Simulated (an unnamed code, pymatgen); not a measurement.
## From a powder pattern to the unit cell

A single-phase powder gives the lines below with Cu Kα (mean) X-rays, λ = 1.54184 Å. Its formula is AlC. Its calculated density is 2.57 g/cm³.

Calculated pattern (pymatgen): kinematic powder X-ray diffraction, neutral independent atoms without anomalous dispersion, Lorentz-polarisation factor of an unpolarised beam without monochromator, no thermal factor. Listed are lines of intensity 2 or more between 0° and 150°.

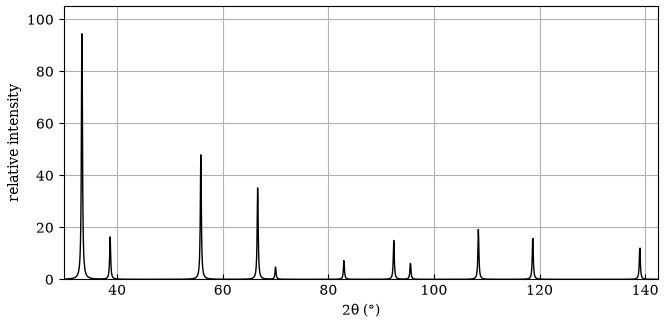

```tsv
2θ (°)	d (Å)	I
33.331	2.6882	100.0
38.677	2.3280	16.4
55.850	1.6462	48.7
66.617	1.4038	35.9
69.999	1.3441	4.8
82.951	1.1640	7.3
92.394	1.0682	15.0
95.544	1.0411	6.5
108.416	0.9504	19.2
118.712	0.8961	16.4
138.987	0.8231	12.7
```

**Task.** Index the lines, give the cell and say what the absences tell of the space group.

Take 1/d² = (2 sin θ/λ)² for each line. The values are whole multiples N of one number, 0.046129 Å⁻², so the metric is cubic with N = h² + k² + l².

```
 2θ (°)  1/d² (Å⁻²)   N       hkl  a = d√N (Å)
 33.331     0.13839   3       111       4.6560
 38.677     0.18451   4       200       4.6560
 55.850     0.36903   8       220       4.6560
 66.617     0.50741  11       311       4.6560
 69.999     0.55355  12       222       4.6560
 82.951     0.73806  16       400       4.6560
 92.394     0.87644  19       331       4.6560
 95.544     0.92258  20       420       4.6560
108.416     1.10708  24       422       4.6560
118.712     1.24547  27  511, 333       4.6560
138.987     1.47611  32       440       4.6560
```

Cell: a = 4.6560 Å; volume 100.9 Å³.

All indices obey h, k, l all odd or all even, so the lattice is face-centred (F). The space group sets no further condition on zones or rows. Absences alone leave F23, Fm-3, F432, F-43m and Fm-3m; intensities must choose among them.

Z = ρV/(1.6605 M) = 2.57 × 100.9/(1.6605 × 38.99) = 4.01, so Z = 4.

The pattern was computed from this structure, AlC, F-43m (no. 216):

```csv
site,atom,x,y,z
4a,Al,0,0,0
4c,C,1/4,1/4,1/4
```

A made-up structure: cell and coordinates come from a PBE relaxation of a made-up starting structure.

Measured cost of the runs behind these results (AlC), all on 4 threads of Arm Neoverse V1, shared host:

| program | run | level | atoms | k-mesh | cutoff | wall time |
| --- | --- | --- | --- | --- | --- | --- |
| pymatgen | X-ray powder pattern | – | – | – | – | 1.5 s |
| unnamed code | cell relaxation | PBE | 2 | 10×10×10 | 420 eV | 2.5 s |

[Logs are printed without paths, hosts, clocks, repeated set-up lines and the standing remarks that a program may print on its own settings, such as how far it seeks lower states.]

[A formula made up here can match a known compound.]
